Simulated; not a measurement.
# Single-point calculation, with input and output: CaS

- system: CaS (Fm-3m, 2 atoms in the cell)
- method: DFT, r2SCAN, plane waves, PAW, no spin polarisation

The structure was built on a prototype by a generator; it need not be a known phase. Figures and captions count atoms from 1; the log counts them from 0 in places.

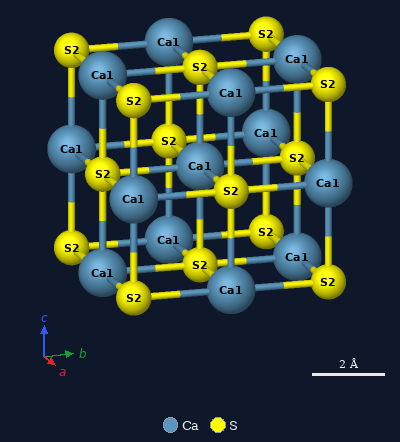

**Figure 1.** The structure (ball-and-stick view of the cell 4 times as large as that of the calculation, set on its symmetry axes, seen slightly off an axis; atoms are numbered from 1 in the order of the input). An atom can appear more than once, as a periodic image. Near neighbours in the periodic cell (some may lie outside the picture): Ca has 6 S at 2.84 Å; S has 6 Ca at 2.84 Å.

## Results in brief

```json
{"quantity": "outcome", "value": "converged"}
{"quantity": "space group (tolerance 0.01 Å)", "value": "Fm-3m (225)"}
{"quantity": "electrons treated", "value": "16"}
{"quantity": "free energy", "value": "−2732.4112 eV"}
{"quantity": "Fermi energy", "value": "7.172 eV"}
{"quantity": "gap on the k-point mesh", "value": "2.79 eV"}
{"quantity": "pressure", "value": "0.32 GPa"}
{"quantity": "largest force (length of the vector)", "value": "under 0.001 eV/Å"}
{"quantity": "hardware", "value": "4 threads of AMD EPYC (Zen 5), 16 GiB of memory available, shared host"}
{"quantity": "wall time", "value": "2.1 s (CPU time 5.7 s)"}
{"quantity": "peak memory", "value": "0.78 GiB"}
```

## Remarks

Settings chosen away from the usual ones: scf.algorithm = "direct_min", accuracy = "high".

## The input
```yaml
crystal:
  lattice:
    - [0.0, 2.8430011916, 2.8430011916]
    - [2.8430011916, 0.0, 2.8430011916]
    - [2.8430011916, 2.8430011916, 0.0]
  atoms:
    - { symbol: Ca, position: [0.5, 0.5, 0.5] }
    - { symbol: S, position: [0.0, 0.0, 0.0] }
basis:
  ecutwfc: 500
  ecutrho_ratio: 4
kpoints:
  mp_grid: { grid: [10, 10, 10] }
hamiltonian:
  xc: r2scan
scf:
  occupations: { method: gaussian, width: 0.05 }
  algorithm: direct_min
output:
  forces: true
  stress: true
  write_density: true
  write_potential: true
  elf: true
  volumetric_format: npy
accuracy: high
```

Launch command:
```bash
dft run input.yaml --threads 4 --pin off --max-ram 9216MiB --backend cpu --events-out ev --progress --plain --runs-dir out
```

## Output
```
Engine: dft, x86_64-unknown-linux-gnu
Pseudopotentials: kind: paw
Pseudopotential: Ca, paw, valence charge 10, recommended cutoff 500 eV (meta_gga), Ca.paw
Pseudopotential: S, paw, valence charge 6, recommended cutoff 500 eV (meta_gga), S.paw
Functional definition: r2SCAN
  parameter k0 = 0.174
  parameter k1 = 0.065
  parameter a1 = 4.9479
  exchange = r2scan_x(k0 = k0, k1 = k1, a1 = a1)
  correlation = r2scan_c
Crystal: 2 atoms, lattice volume = 45.958 Å³
Basis set: ecut = 500 eV, 1211 PW (Γ), exchange–correlation on 180×180×180 points (125 copies of the dense FFT grid, shifted against one another)
Bands: 12, of which v1, the nominal top of the filled ones, is band 8 counted from 1 (7 counted from 0)
Symmetry: 48 space group operations
Space group: Fm-3m (ITA 225), of the structure as read, at distance tolerance 3.6e-5 Å
k-points: 47 of 1000
Non-local potential: Ca, projectors of the file, l = 0: 3, l = 1: 2, l = 2: 2
Non-local potential: S, projectors of the file, l = 0: 2, l = 1: 2, l = 2: 2
PAW form: soft (Blöchl's): semilocal exchange-correlation on the pseudo side does not see the compensation charge
PAW frozen core: Ca, regenerated for the run's functional (the file was generated under x = pbe(κ = 0.804, μ = 0.2195149727645171), c = pbe(β = 0.06672455060314922))
PAW frozen core: S, regenerated for the run's functional (the file was generated under x = pbe(κ = 0.804, μ = 0.2195149727645171), c = pbe(β = 0.06672455060314922))
PAW one-centre angular grid: Ca, 302 points (default); XC on 160 Gauss nodes
PAW one-centre angular grid: S, 302 points (default); XC on 160 Gauss nodes
Initial density: superposition of atomic densities (neutral atoms: chi_scale 0, normalization atom), corrected by the library's trained network
Initial wavefunctions: pseudopotential atomic-orbital guess
Functional: x = r2scan, c = r2scan; τ floored in thin density (d = 2e-4 eV/Å³)
SCF iter   1: F=—  HF=-2732.364747 eV  |F-HF|=—  |Δ(HF+E_count)|=         —  Δρ=5.23e-3  dr2=1.05e-2  dr2_τ=8.18e-3  ethr=1.77e-3  ⟨swp⟩=12.2  Hψ=3487  notcnv=0
preconditioner: auto → none  [insulator: Δε(μ)=2.838 eV  Ē_g=10.112 eV  σ=0.050 eV  W_gap=1.00  n_scr=14 (ndim 8)  ℏωp=15.5 eV  f_vac=0.000  D(μ)=0.00/eV (n_scr^D=0)  ε∞_Penn≈3.3]
SCF iter   2: F=—  HF=-2732.412497 eV  |F-HF|=—  |Δ(HF+E_count)|=   4.78e-2  Δρ=2.50e-3  dr2=2.87e-3  dr2_τ=4.17e-4  ethr=6.59e-5  ⟨swp⟩=6.0  Hψ=2116  notcnv=1  defer=9
iter 3 solved again at ethr=5.99e-8 eV; its pass at ethr=1.79e-5 eV (dr2=9.58e-6 eV) is discarded
SCF iter   3: F=—  HF=-2732.411216 eV  |F-HF|=—  |Δ(HF+E_count)|=   1.28e-3  Δρ=2.28e-4  dr2=1.33e-5  dr2_τ=4.34e-6  ethr=5.99e-8  ⟨swp⟩=4.2  Hψ=2846  notcnv=0  defer=3
eigensolver tolerance schedule calibrated: the retry pair's looser diagonalisation under-reported the residual by θ = 0.28 (0.11/decade); ethr = c·dr2/N_el runs at the constant in force after the calibration composes with the one it found (an armed cap, an earlier calibration), c = 8.0e-2
SCF iter   4: F=—  HF=-2732.411220 eV  |F-HF|=—  |Δ(HF+E_count)|=   3.87e-6  Δρ=9.55e-6  dr2=3.75e-8  dr2_τ=5.44e-9  ethr=5.99e-8  ⟨swp⟩=2.3  Hψ=973  notcnv=0  defer=4
iter 5 met the thresholds in force, and the SCF goes on for the forces or the stress (scf.convergence.dr2_threshold)
SCF iter   5: F=-2732.411220 eV  HF=-2732.411220 eV  |F-HF|=4.70e-10  |Δ(HF+E_count)|=   2.33e-8  Δρ=1.87e-6  dr2=8.38e-10  dr2_τ=6.88e-10  ethr=1.86e-10  ⟨swp⟩=4.4  Hψ=1568  notcnv=0  defer=1
SCF iter   6: F=—  HF=-2732.411220 eV  |F-HF|=—  |Δ(HF+E_count)|=  1.26e-10  Δρ=4.74e-7  dr2=1.10e-10  dr2_τ=1.68e-11  ethr=4.17e-12  ⟨swp⟩=4.1  Hψ=1346  notcnv=0
SCF iter   7: F=-2732.411220 eV  HF=-2732.411220 eV  |F-HF|=4.55e-13  |Δ(HF+E_count)|=  4.18e-11  Δρ=3.31e-8  dr2=4.83e-13  dr2_τ=4.76e-14  ethr=1.00e-12  ⟨swp⟩=2.1  Hψ=945  notcnv=0
SCF 1 converged in 7 iterations: F = -2732.411220 eV  dr2 = 4.83e-13
  Residual-converged pass: ⟨swp⟩=5.0  Hψ=1829  notcnv=0  max |occ|·‖R‖ = 9.4e-9 eV (tolerance 1.0e-8 eV)  dr2=6.66e-13  dr2_τ=6.12e-14  dr2_onsite=6.04e-14  max |Δocc| = 0.0e0
  greatest PAW one-centre occupation: 0.995 electrons in one spin orbital (limit 2), on the Ca atom at site 0 (counted from 0), in its partial waves of l = 0
```

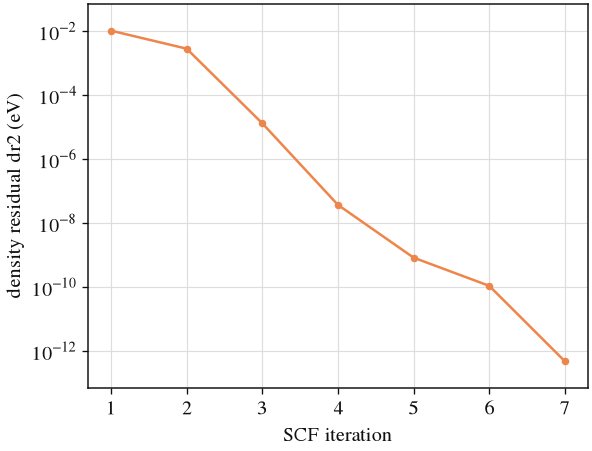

**Figure 2.** Convergence of the self-consistent field: density residual dr2 against the SCF iteration. The residual falls at every step.

```
SCF converged after 7 iterations
Stability not checked: this state was not tested for a lower state beside it, because a direct minimisation reached the state, and no test of it is asked (direct_minimisation; see scf.lower_state_search)
Free energy (F): -2732.411220 eV
Harris-Foulkes:  -2732.411220 eV  (|F-HF|=4.55e-13)
Internal energy: -2732.411220 eV  (E = F + TS)
E sigma→0 (E₀):  -2732.411220 eV
Fermi energy:    7.171791 eV
--- Per-component energies (eV) ---
  E_band       = -145.497350
  E_kinetic    = 386.294771
  E_local      = -819.530797  (includes V_loc(G=0)·N_el)
  E_nonlocal   = 91.042927
  E_hartree    = 268.756607
  E_xc         = -230.221452
  E_vxc        = -290.555616  (∫ρ·V_xc dr)
  E_paw        = -1473.289150  (= ΣΔE_a)
  E_vpaw       = -66.313347  (= ΣTr[D̂ρ^β])
  E_aug_tail   = -0.000003  (compensation charges beyond the density's cutoff)
  E_vtau       = 16.051514  (kinetic-family band-sum trace: ∫τ·v_τ [+ j·A + Jᵃ·Aᵃ] dr)
  E_ewald      = -955.133691
  E_core_change = -0.330432  (= ΣΔE_core)
  E_smearing   = -0.000000  (= −TS)
  E_closure    = 0.000000  (closes the sum)
  Σ components = -2732.411220   (vs F -2732.411220, Δ=0.00e0)
--- Forces (eV/Å), atoms counted from 1 ---
  atom   1  Ca     0.00000000    -0.00000000    -0.00000000
  atom   2  S      0.00000000     0.00000000    -0.00000000
  max |Σ_I F_I| component: 8.03e-29 eV/Å
--- Stress (GPa, compression-positive) ---
        0.317758      -0.000000      -0.000000
        0.000000       0.317758      -0.000000
       -0.000000      -0.000000       0.317758
  P = ⅓ Tr σ = 0.3178 GPa (3.178 kbar)
--- Band table (eV; the first three rows and the last of 47) ---
  k-point 0: bands = ["-34.9389", "-15.0363", "-15.0363", "-15.0363", "-6.0308", "5.7772", "5.7772", "5.7772", "10.4371", "10.4371", "10.4371", "10.7370"]
  k-point 1: bands = ["-34.9378", "-15.0534", "-15.0375", "-15.0375", "-5.9584", "5.3424", "5.6289", "5.6289", "10.4618", "10.5939", "10.5939", "11.2198"]
  k-point 2: bands = ["-34.9349", "-15.0976", "-15.0406", "-15.0406", "-5.7625", "4.4330", "5.2915", "5.2915", "10.5208", "11.0055", "11.0055", "12.0830"]
  k-point 46: bands = ["-34.9238", "-15.1338", "-15.1109", "-15.0956", "-5.2769", "3.7788", "4.1892", "4.2768", "10.3897", "11.8475", "12.3796", "12.9127"]
```

## File rho_z.tsv
```
# z_ang	rho[e/angstrom^3]
# format = dft-planar-average/11
# lattice	0.000000000	2.843001192	2.843001192
# lattice	2.843001192	0.000000000	2.843001192
# lattice	2.843001192	2.843001192	0.000000000
# sites	2
# site	20	2.843001192	2.843001192	2.843001192
# site	16	0.000000000	0.000000000	0.000000000
0.000000	2.989422e-1
0.111684	2.993058e-1
0.223367	2.995752e-1
0.335051	2.977165e-1
0.446735	2.915766e-1
0.558418	2.801375e-1
0.670102	2.644083e-1
0.781785	2.476521e-1
0.893469	2.349150e-1
1.005153	2.320069e-1
1.116836	2.441528e-1
1.228520	2.745204e-1
1.340204	3.228770e-1
1.451887	3.848779e-1
1.563571	4.526017e-1
1.675255	5.164764e-1
1.786938	5.678103e-1
1.898622	6.006021e-1
2.010305	6.118150e-1
2.121989	6.006021e-1
2.233673	5.678103e-1
2.345356	5.164764e-1
2.457040	4.526017e-1
2.568724	3.848779e-1
2.680407	3.228770e-1
2.792091	2.745204e-1
2.903774	2.441528e-1
3.015458	2.320069e-1
3.127142	2.349150e-1
3.238825	2.476521e-1
3.350509	2.644083e-1
3.462193	2.801375e-1
3.573876	2.915766e-1
3.685560	2.977165e-1
3.797244	2.995752e-1
3.908927	2.993058e-1
```

## File v_z.tsv
```
# z_ang	v_es[eV]	v_tot[eV]
# format = dft-planar-average/11
# xc	r2scan
# density_cutoff_ev	2000
# datasets	Ca=:simpson_from_first_knot:soft:shift=0	S=:simpson_from_first_knot:soft:shift=0
# lattice	0.000000000	2.843001192	2.843001192
# lattice	2.843001192	0.000000000	2.843001192
# lattice	2.843001192	2.843001192	0.000000000
# sites	2
# site	20	2.843001192	2.843001192	2.843001192
# site	16	0.000000000	0.000000000	0.000000000
0.000000	3.328952e0	-7.382904e0
0.111684	3.348834e0	-7.326271e0
0.223367	3.416858e0	-7.134085e0
0.335051	3.559361e0	-6.801892e0
0.446735	3.815211e0	-6.349638e0
0.558418	4.208444e0	-5.734409e0
0.670102	4.708331e0	-4.949141e0
0.781785	5.201829e0	-4.196513e0
0.893469	5.517109e0	-3.764357e0
1.005153	5.516017e0	-3.766115e0
1.116836	5.152595e0	-4.168071e0
1.228520	4.476774e0	-4.919463e0
1.340204	3.595085e0	-5.934120e0
1.451887	2.613639e0	-7.073426e0
1.563571	1.636512e0	-8.188106e0
1.675255	7.630963e-1	-9.152884e0
1.786938	7.669863e-2	-9.868804e0
1.898622	-3.605695e-1	-1.028764e1
2.010305	-5.106362e-1	-1.042141e1
2.121989	-3.605695e-1	-1.028764e1
2.233673	7.669863e-2	-9.868804e0
2.345356	7.630963e-1	-9.152884e0
2.457040	1.636512e0	-8.188106e0
2.568724	2.613639e0	-7.073426e0
2.680407	3.595085e0	-5.934120e0
2.792091	4.476774e0	-4.919463e0
2.903774	5.152595e0	-4.168071e0
3.015458	5.516017e0	-3.766115e0
3.127142	5.517109e0	-3.764357e0
3.238825	5.201829e0	-4.196513e0
3.350509	4.708331e0	-4.949141e0
3.462193	4.208444e0	-5.734409e0
3.573876	3.815211e0	-6.349638e0
3.685560	3.559361e0	-6.801892e0
3.797244	3.416858e0	-7.134085e0
3.908927	3.348834e0	-7.326271e0
```

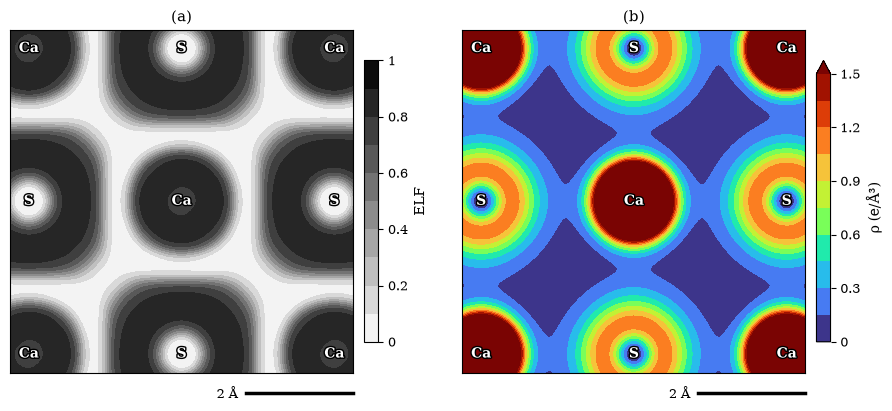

**Figure 3.** (a) ELF; (b) valence pseudo-density on the (100) plane of the conventional cell. The section cuts through Ca and S sites. Away from the nuclei the density in this plane falls to 0.05 e/Å³ at its lowest. The strong features right at Ca lie inside the PAW spheres (semicore, d or f shells) and say nothing about bonding. The fields are those of the smooth PAW valence density.

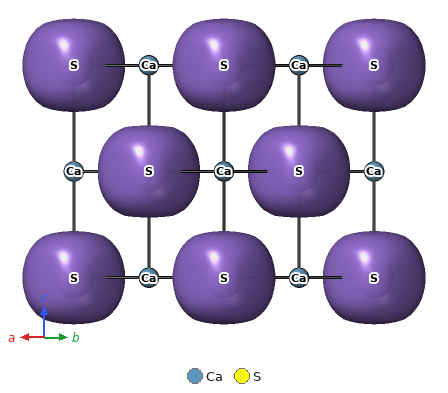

**Figure 4.** Isosurface of the electron localisation function at 0.7 (purple), seen along [110]. Core shells and regions of very low density are left out. Sticks mark near contacts. The outline is the cell set on symmetry axes. Values along the shortest contacts: Ca–S (2.84 Å): the ELF is about 0.30 at the midpoint (ionic bonding with no shared pair).
